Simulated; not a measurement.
A series of calculations on CH₆Si

Part 1: Relaxation

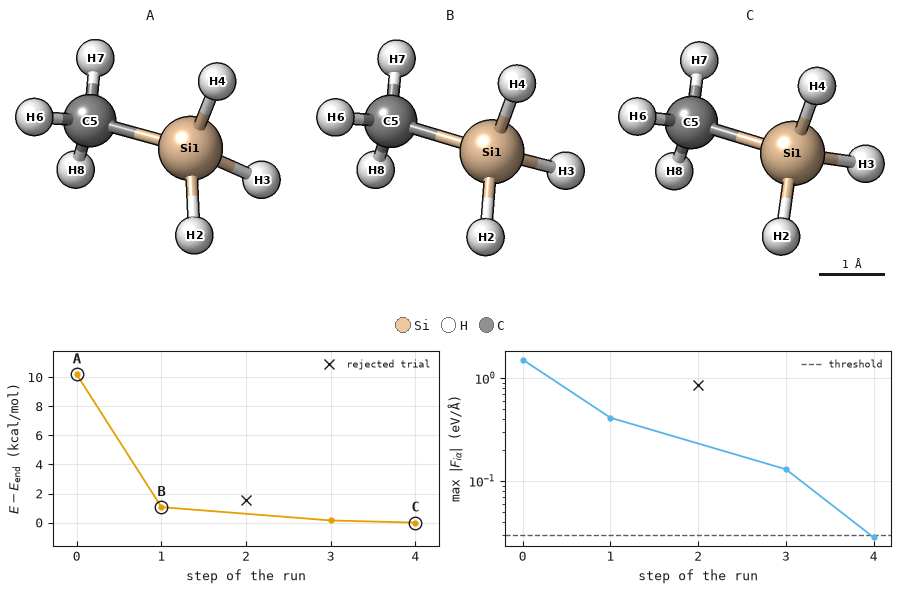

Frames of a relaxation of CH$_{6}$Si, marked on the history of the run. A ball-and-stick model, seen at a tilt.

The run was meant to prepare an end point of a later path (reaction) calculation, from a guessed geometry; whether the relaxed structure still is that end point isn't judged here.

Method: RKS PBE0-D4/def2-SVP. (no spin polarisation; force threshold 0.03 eV/Å; at most 50 steps)

### Describe the path.

The energy falls by 10.2 kcal/mol in 3 accepted moves (4 points after the start). Largest force component: 1.5 eV/Å at the start, 0.028 eV/Å at the end. The line search rejected the trial step at point 2 of the run, counted from 0. The atom that moves furthest after the best rigid fit is H3 (0.31 Å). Largest moves by element: H 0.31 Å, Si 0.09 Å, C 0.04 Å. Some distances before and after: Si1–H2 1.458 → 1.496 Å, Si1–H4 1.492 → 1.496 Å, Si1–C5 1.874 → 1.878 Å. Among the angles between lasting bonds that change: H2–Si1–H3 82.2° → 108.1°, H2–Si1–H4 113.1° → 108.2°, H2–Si1–C5 115.5° → 110.8°. From step 0 to 1: H atoms move most (0.20 Å), energy −9.13 kcal/mol. From step 1 to 4: H3 moves most (0.12 Å), energy −1.07 kcal/mol.

```csv
step,"E − E(0), kcal/mol","largest force component, eV/Å",note
0,0.00,1.5103,
1,-9.13,0.4115,
2,-8.61,0.8563,rejected
3,-10.04,0.1298,
4,-10.19,0.0282,
```

Part 2: Relaxation

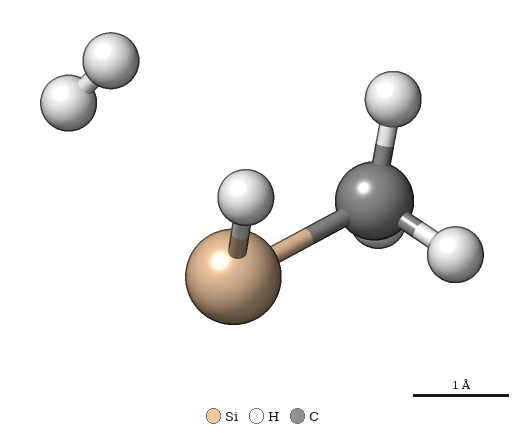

CH6Si, before the relaxation. A ball-and-stick model, seen from a free direction.

The run was meant to prepare an end point of a later path (reaction) calculation, from a guessed geometry; whether the relaxed structure still is that end point isn't judged here.

All numbers below come from RKS PBE0-D4/def2-SVP.

Input
```yaml
crystal:
  periodic: [false, false, false]
  atoms:
    - { symbol: Si, position_ang: [-0.027542, 0.193251, -1.039256] }
    - { symbol: H, position_ang: [1.131556, -0.058572, 1.340439] }
    - { symbol: H, position_ang: [1.729915, -0.01462, 0.940654] }
    - { symbol: H, position_ang: [-0.904023, 0.99045, -0.062041] }
    - { symbol: C, position_ang: [-0.848351, -1.484602, -0.679047] }
    - { symbol: H, position_ang: [-1.202577, -1.672363, 0.349452] }
    - { symbol: H, position_ang: [-1.759493, -1.424763, -1.32292] }
    - { symbol: H, position_ang: [-0.272085, -2.348781, -1.048482] }
basis:
  gaussian: { orbitals: def2-SVP }
hamiltonian:
  xc: pbe0
  dispersion: d4
relax:
  f_tol: 0.03
  max_steps: 50
```

Run as
```bash
dft run input.yaml --threads 1 --pin off --max-ram 2048MiB --backend cpu --events-out ev --progress --plain --runs-dir out
```

### What does the optimiser find from here?

H3 moves most after the best rigid fit: 0.53 Å. By element the largest moves are H 0.53 Å, Si 0.35 Å, C 0.11 Å. Near-neighbour distances that change, for instance: Si1–H3 2.656 → 1.791 Å, Si1–H2 2.659 → 1.888 Å, H2–H3 0.721 → 0.822 Å, Si1–C5 1.902 → 1.921 Å. Bond angles that change, for instance: H4–Si1–C5 95.2° → 99.0°, Si1–C5–H7 101.3° → 104.6°, Si1–C5–H8 113.7° → 111.6°. The energy falls by 0.249 eV in 7 geometry steps. The largest force component goes from 1.5 to 0.011 eV/Å.

History of the run:

| step | E − E(0), eV | largest force component, eV/Å |
| --- | --- | --- |
| 0 | 0.0000 | 1.5232 |
| 1 | -0.0954 | 0.2369 |
| 2 | -0.1806 | 0.3046 |
| 3 | -0.2166 | 0.5026 |
| 4 | -0.2328 | 0.3862 |
| 5 | -0.2472 | 0.1398 |
| 6 | -0.2486 | 0.0408 |
| 7 | -0.2491 | 0.0110 |

Final geometry:

```xyz
8

Si    0.1920    0.1719   -0.7713
H     0.7193   -0.0602    1.0268
H     1.3843   -0.0709    0.5431
H    -0.6593    1.0461    0.1490
C    -0.7763   -1.4787   -0.5997
H    -1.1960   -1.7197    0.3872
H    -1.6305   -1.3743   -1.2936
H    -0.1861   -2.3341   -0.9627
```

After the run, drawn alike:

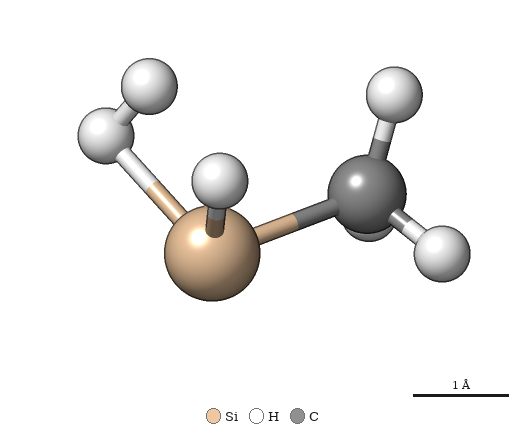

Limits of the set-up: the start holds two separate molecules, 2.7 Å apart at their closest, whose relative position is a soft coordinate.

Part 3: Path

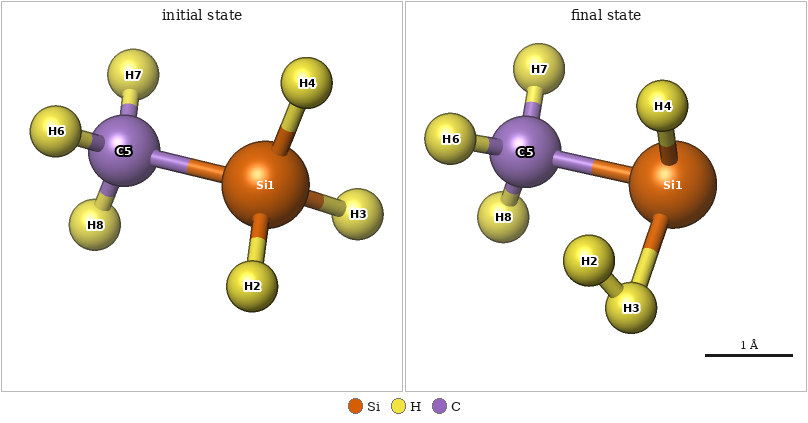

The two relaxed end points of a path for CH6Si. The picture is a ball-and-stick view, seen at a tilt.

The calculation used RKS PBE0-D4/def2-SVP.

Run with 9 movable images; climbing image; force threshold 0.05 eV/Å; iteration limit 60.

Start:
```xyz
8

Si    0.1786   -0.0335    0.1345
H     0.5741   -0.2757    1.5569
H     1.4228    0.2137   -0.6585
H    -0.6590    1.2053    0.0874
C    -0.7688   -1.5025   -0.5527
H    -1.6711   -1.7020    0.0456
H    -1.0831   -1.3152   -1.5910
H    -0.1461   -2.4102   -0.5435
```

End:
```xyz
8

Si    0.2596    0.1455   -0.7537
H     0.6214   -0.0410    1.0900
H     1.3261   -0.0781    0.6678
H    -0.6517    1.0622    0.0619
C    -0.7533   -1.4818   -0.6213
H    -1.2632   -1.6852    0.3309
H    -1.5407   -1.3835   -1.3910
H    -0.1508   -2.3581   -0.9058
```

Q: What barrier does the band find between them, and by what path?

A: Forward barrier 2.64 eV, backward barrier 0.17 eV, with image 8 at the top; the reaction energy is +2.47 eV. Forming: H2–H3 (2.42 → 1.09 at the top → 0.82 Å). The band converged in 13 iterations. The largest component of the band force went from 3.8 to 0.041 eV/Å. The climbing image converged on the top of the path. Its vibrational analysis gives one imaginary mode (1002i cm⁻¹), as a transition state must have.

Energies of the converged images:

```
image  path (Å)  E (eV)
    0      0.00   0.000
    1      0.21   0.007
    2      0.42   0.061
    3      0.64   0.240
    4      0.85   0.611
    5      1.06   1.188
    6      1.28   1.874
    7      1.49   2.437
    8      1.71   2.644
    9      2.15   2.477
   10      2.60   2.471
```

The geometry at the top of the path:

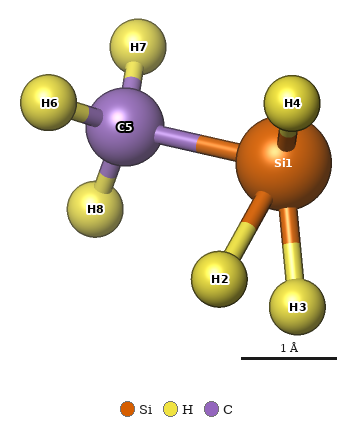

Wall-clock times: PBE0-D4/def2-SVP relaxation (2 runs, 8 atoms), 4.7 to 7.2 s each; PBE0-D4/def2-SVP vibrational analysis, 26 s; PBE0-D4/def2-SVP path search (8 atoms), 89 s. They ran on one thread of Intel Xeon 6975P-C (Granite Rapids). This isn't a like-for-like benchmark. The hosts were shared, and the program was a development build.
